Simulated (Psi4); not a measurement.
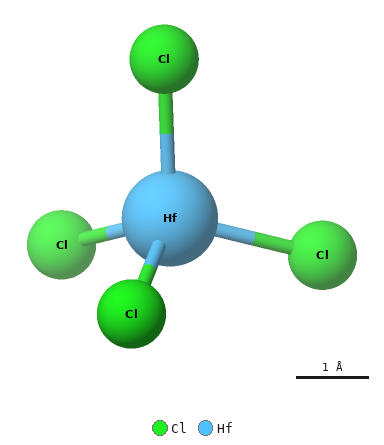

*The structure (ball-and-stick view, seen at a tilt). Sticks mark near contacts.*

Bond lengths as drawn: Cl–Hf 2.32 Å.

## Run report: HfCl4, single-point calculation

The run: single-point calculation of HfCl4, SMILES [Cl][Hf]([Cl])([Cl])[Cl]. Method and program: HF/def2-TZVPPD, RHF, core potentials def2 (Psi4 1.11).

The geometry comes from this level: PBE0-D4/def2-TZVP.

Log
```
Psi4 1.11 release

   => Loading Basis Set <=

    Name: DEF2-TZVPPD
    Role: ORBITAL
    Keyword: BASIS

    !!!  WARNING: ECP capability is in beta. Please check occupations closely.  !!!

         ---------------------------------------------------------
                                   SCF
                              RHF Reference
                        1 Threads,   1525 MiB Core
         ---------------------------------------------------------

  ==> Geometry <==

    Molecular point group: c1
    Full point group: C1

    Geometry (in Angstrom), charge = 0, multiplicity = 1:

       Center              X                  Y                   Z               Mass
    ------------   -----------------  -----------------  -----------------  -----------------
         CL          -0.049974396903    -0.218506400774     2.307036400774    34.968852682000
         HF           0.000065603097    -0.000016400774     0.000016400774   179.946557000000
         CL           1.506205603097    -1.521746400774    -0.888053599226    34.968852682000
         CL          -2.112244396903    -0.411616400774    -0.860763599226    34.968852682000
         CL           0.655675603097     2.151953599226    -0.558303599226    34.968852682000

  Running in c1 symmetry.

  Rotational constants: A =      0.03365  B =      0.03365  C =      0.03365 [cm^-1]
  Rotational constants: A =   1008.84222  B =   1008.77695  C =   1008.66601 [MHz]
  Nuclear repulsion =  428.719924123806209

  Charge       = 0
  Multiplicity = 1
  Electrons    = 80
  Nalpha       = 40
  Nbeta        = 40

  ==> Algorithm <==

  SCF Algorithm Type is DF.
  DIIS enabled.
  MOM disabled.
  Fractional occupation disabled.
  Guess Type is SAD.
  Energy threshold   = 1.00e-06
  Density threshold  = 1.00e-06
  Integral threshold = 1.00e-12

  ==> Primary Basis <==

  Basis Set: DEF2-TZVPPD
    Blend: DEF2-TZVPPD
    Number of shells: 85
    Number of basis functions: 263
    Number of Cartesian functions: 306
    Spherical Harmonics?: true
    Max angular momentum: 4

  Core potential: DEF2-TZVPPD
    Number of shells: 4
    Number of ECP primitives: 10
    Number of ECP core electrons: 60
    Max angular momentum: 3

   => Loading Basis Set <=

    Name: (DEF2-TZVPPD AUX)
    Role: JKFIT
    Keyword: DF_BASIS_SCF

  ==> Integral Setup <==

  DFHelper Memory: AOs need 0.373 GiB; user supplied 1.118 GiB.
  SCF_SUBTYPE=INCORE selected. In-core MEM_DF algorithm will be used.
  Using in-core AOs.

  ==> MemDFJK: Density-Fitted J/K Matrices <==

    J tasked:                   Yes
    K tasked:                   Yes
    wK tasked:                   No
    Memory [MiB]:              1144
    Algorithm:                 Core
    Schwarz Cutoff:           1E-12
    Mask sparsity (%):       8.4431
    Fitting Condition:        1E-10

   => Auxiliary Basis Set <=

  Basis Set: (DEF2-TZVPPD AUX)
    Blend: DEF2-UNIVERSAL-JKFIT
    Number of shells: 197
    Number of basis functions: 739
    Number of Cartesian functions: 961
    Spherical Harmonics?: true
    Max angular momentum: 6

  Minimum eigenvalue in the overlap matrix is 8.7499355116E-04.
  Reciprocal condition number of the overlap matrix is 1.2145399932E-04.
    Using symmetric orthogonalization.

  ==> Pre-Iterations <==

  SCF Guess: Superposition of Atomic Densities via on-the-fly atomic UHF (no occupation information).

   -------------------------
    Irrep   Nso     Nmo
   -------------------------
     A        263     263
   -------------------------
    Total     263     263
   -------------------------

  ==> Iterations <==

                           Total Energy        Delta E     RMS |[F,P]|

   @DF-RHF iter SAD: -1884.69624097791871   -1.88470e+03   0.00000e+00
   @DF-RHF iter   1: -1885.73026716113259   -1.03403e+00   2.02709e-03 ADIIS/DIIS
   @DF-RHF iter   2: -1885.83685191684754   -1.06585e-01   1.13469e-03 ADIIS/DIIS
   @DF-RHF iter   3: -1885.87850047417533   -4.16486e-02   2.87325e-04 ADIIS/DIIS
   @DF-RHF iter   4: -1885.88324033516892   -4.73986e-03   9.65179e-05 DIIS
   @DF-RHF iter   5: -1885.88451959111580   -1.27926e-03   2.32486e-05 DIIS
   @DF-RHF iter   6: -1885.88459539752284   -7.58064e-05   7.31597e-06 DIIS
   @DF-RHF iter   7: -1885.88460170228063   -6.30476e-06   2.30754e-06 DIIS
   @DF-RHF iter   8: -1885.88460227233281   -5.70052e-07   6.65268e-07 DIIS
  Energy and wave function converged.

  ==> Post-Iterations <==

    Orbital Energies [Eh]
    ---------------------

    Doubly Occupied:

       1A   -104.845228     2A   -104.845220     3A   -104.845217
       4A   -104.845216     5A    -10.575539     6A    -10.575530
       7A    -10.575528     8A    -10.575525     9A     -8.041892
      10A     -8.041883    11A     -8.041881    12A     -8.041879
      13A     -8.041276    14A     -8.041276    15A     -8.041267
      16A     -8.041267    17A     -8.041264    18A     -8.041264
      19A     -8.041262    20A     -8.041262    21A     -3.009182
      22A     -1.683692    23A     -1.683689    24A     -1.683687
      25A     -1.107956    26A     -1.090217    27A     -1.090209
      28A     -1.090205    29A     -0.564073    30A     -0.537344
      31A     -0.537333    32A     -0.537328    33A     -0.520115
      34A     -0.520114    35A     -0.503438    36A     -0.503433
      37A     -0.503426    38A     -0.476704    39A     -0.476704
      40A     -0.476700

    Virtual:

      41A      0.038489    42A      0.055859    43A      0.055861
      44A      0.059316    45A      0.059317    46A      0.059318
      47A      0.069429    48A      0.069438    49A      0.069446
      50A      0.098902    51A      0.098904    52A      0.098909
      53A      0.101345    54A      0.101345    55A      0.121294
      56A      0.134853    57A      0.134854    58A      0.134855
      59A      0.161348    60A      0.161353    61A      0.161362
      62A      0.210820    63A      0.219189    64A      0.219207
      65A      0.219217    66A      0.246245    67A      0.246245
      68A      0.246247    69A      0.297954    70A      0.297954
      71A      0.313240    72A      0.313243    73A      0.313245
      74A      0.316726    75A      0.328485    76A      0.328488
      77A      0.328491    78A      0.349223    79A      0.349230
      80A      0.349241    81A      0.354072    82A      0.354073
      83A      0.394236    84A      0.394242    85A      0.394244
      86A      0.397158    87A      0.401473    88A      0.401481
      89A      0.401494    90A      0.410039    91A      0.410039
      92A      0.523516    93A      0.523528    94A      0.523535
      95A      0.602354    96A      0.633373    97A      0.633376
      98A      0.633381    99A      0.645653   100A      0.645659
     101A      0.645670   102A      0.699185   103A      0.699215
     104A      0.699232   105A      0.726785   106A      0.726787
     107A      0.726788   108A      0.775871   109A      0.775890
     110A      0.775902   111A      0.777043   112A      0.777043
     113A      0.800890   114A      0.800895   115A      0.800898
     116A      0.803606   117A      0.803606   118A      0.816119
     119A      0.816121   120A      0.816122   121A      0.838270
     122A      0.838271   123A      0.838275   124A      0.885981
     125A      0.953531   126A      0.953531   127A      0.956499
     128A      0.956506   129A      0.956517   130A      0.965081
     131A      0.981228   132A      0.981265   133A      0.981329
     134A      1.113746   135A      1.113748   136A      1.113751
     137A      1.233678   138A      1.233679   139A      1.237556
     140A      1.353131   141A      1.353148   142A      1.353174
     143A      1.467376   144A      1.467378   145A      1.529305
     146A      1.529370   147A      1.529410   148A      1.625981
     149A      1.626008   150A      1.626023   151A      1.637255
     152A      1.766680   153A      1.766692   154A      1.766711
     155A      1.798704   156A      1.798713   157A      1.798727
     158A      1.800301   159A      1.912442   160A      1.912455
     161A      1.912475   162A      2.238521   163A      2.238525
     164A      2.238533   165A      2.248031   166A      2.248034
     167A      2.248040   168A      2.253635   169A      2.253635
     170A      2.277568   171A      2.277581   172A      2.277603
     173A      2.301547   174A      2.301548   175A      2.304000
     176A      2.304012   177A      2.304020   178A      2.341470
     179A      2.341492   180A      2.341504   181A      2.357283
     182A      2.384402   183A      2.387070   184A      2.387072
     185A      2.387074   186A      2.395285   187A      2.395293
     188A      2.395297   189A      2.423819   190A      2.488303
     191A      2.488329   192A      2.488376   193A      2.539944
     194A      2.539947   195A      2.539953   196A      2.586954
     197A      2.586956   198A      2.652118   199A      2.655734
     200A      2.655765   201A      2.655783   202A      2.722446
     203A      2.722461   204A      2.722470   205A      2.795925
     206A      2.795926   207A      2.809974   208A      2.809982
     209A      2.809997   210A      2.856224   211A      2.856227
     212A      2.856234   213A      2.876037   214A      2.906574
     215A      2.906575   216A      3.129626   217A      3.129656
     218A      3.129677   219A      3.434148   220A      3.434204
     221A      3.434289   222A      3.727403   223A      8.742558
     224A      8.742561   225A      8.742568   226A      8.749803
     227A      8.749803   228A      8.749805   229A      8.754581
     230A      8.754581   231A      8.827495   232A      8.827498
     233A      8.827502   234A      8.828138   235A      8.828139
     236A      8.832525   237A      8.832543   238A      8.832575
     239A      8.874477   240A      8.874487   241A      8.874491
     242A      8.891722   243A     11.619973   244A     11.619991
     245A     11.620002   246A     11.624206   247A     11.624219
     248A     11.624229   249A     11.723768   250A     11.723769
     251A     11.971059   252A     11.987034   253A     11.987069
     254A     11.987121   255A     26.233270   256A     26.233323
     257A     26.233348   258A     26.292404   259A     43.657419
     260A     43.657922   261A     43.658149   262A     81.104994
     263A    743.133388

    Final Occupation by Irrep:
              A
    DOCC [    40 ]
    NA   [    40 ]
    NB   [    40 ]

  @DF-RHF Final Energy: -1885.88460227233281

   => Energetics <=

    Nuclear Repulsion Energy =            428.7199241238062086
    One-Electron Energy =               -3475.6570147664369870
    Two-Electron Energy =                1161.0524883702978514
    Total Energy =                      -1885.8846022723328133

Computation Completed

Properties will be evaluated at   0.000000,   0.000000,   0.000000 [a0]

Properties computed using the SCF density matrix

 Multipole Moments:

 ------------------------------------------------------------------------------------
     Multipole            Electronic (a.u.)      Nuclear  (a.u.)        Total (a.u.)
 ------------------------------------------------------------------------------------

 L = 1.  Multiply by 2.5417464519 to convert [e a0] to [Debye]
 Dipole X            :          0.0095115           -0.0093575            0.0001541
 Dipole Y            :         -0.0023571            0.0023394           -0.0000178
 Dipole Z            :          0.0024319           -0.0023394            0.0000926
 Magnitude           :                                                    0.0001806

 ------------------------------------------------------------------------------------

	total time  =          7 seconds =       0.12 minutes

  Variable Map:
  ----------------------------------------------------------------------------
  "CURRENT ENERGY"           =>   -1885.884602272333
  "CURRENT REFERENCE ENERGY" =>   -1885.884602272333
  "DD SOLVATION ENERGY"      =>       0.000000000000
  "HF KINETIC ENERGY"        =>    1854.819555663287
  "HF POTENTIAL ENERGY"      =>   -3740.704157935620
  "HF TOTAL ENERGY"          =>   -1885.884602272333
  "HF VIRIAL RATIO"          =>       2.016748285036
  "NUCLEAR REPULSION ENERGY" =>     428.719924123806
  "ONE-ELECTRON ENERGY"      =>   -3475.657014766437
  "PCM POLARIZATION ENERGY"  =>       0.000000000000
  "PE ENERGY"                =>       0.000000000000
  "SCF ITERATION ENERGY"     =>   -1885.884602272333
  "SCF ITERATIONS"           =>       8.000000000000
  "SCF TOTAL ENERGY"         =>   -1885.884602272333
  "TWO-ELECTRON ENERGY"      =>    1161.052488370298

  Array Variable Map:
  ----------------------------------------------------------------------------
  "CURRENT DIPOLE"           =>       0.000154074766 ... 0.000092574174 1 by 3
  "SCF DIPOLE"               =>       0.000154074766 ... 0.000092574174 1 by 3
  "SCF TOTAL ENERGIES"       =>   -1884.696240977919 ... -1885.884602272333 1 by 9

    Psi4 run time: 0:00:07.49
```

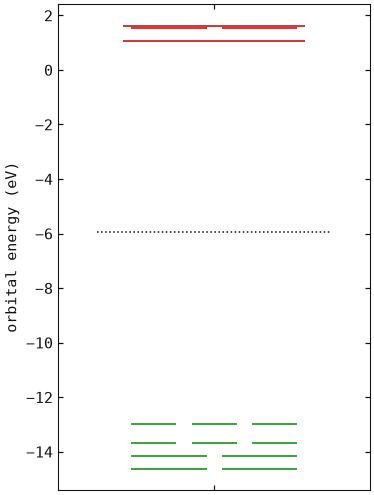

*Orbital energies near the frontier; the dotted line parts filled from empty levels, and levels within 0.02 eV of each other stand side by side.*

Highest filled −12.97 eV, lowest empty 1.05 eV, 14.02 eV apart.

The run was set up as follows.

The input (calc.dat)
```
memory 1.6 GB

molecule mol {
  Cl    -0.049920    -0.218520     2.307050
  Hf     0.000120    -0.000030     0.000030
  Cl     1.506260    -1.521760    -0.888040
  Cl    -2.112190    -0.411630    -0.860750
  Cl     0.655730     2.151940    -0.558290
  symmetry c1
}

set basis def2-TZVPPD
set puream true
set scf_type df

energy("hf")
print_variables()
```

Run as:
```bash
psi4 -i calc.dat -o calc.out -n 1
```

Summary

```tsv
quantity	value
outcome	converged
total energy	−1885.884602 hartree
basis functions	263
HOMO	−12.97 eV
LUMO	1.05 eV
dipole moment	0.00 D
hardware	1 thread of Intel Xeon (Granite Rapids), 12 GiB of memory available, shared host
wall time	9 s
peak memory	0.71 GiB
```
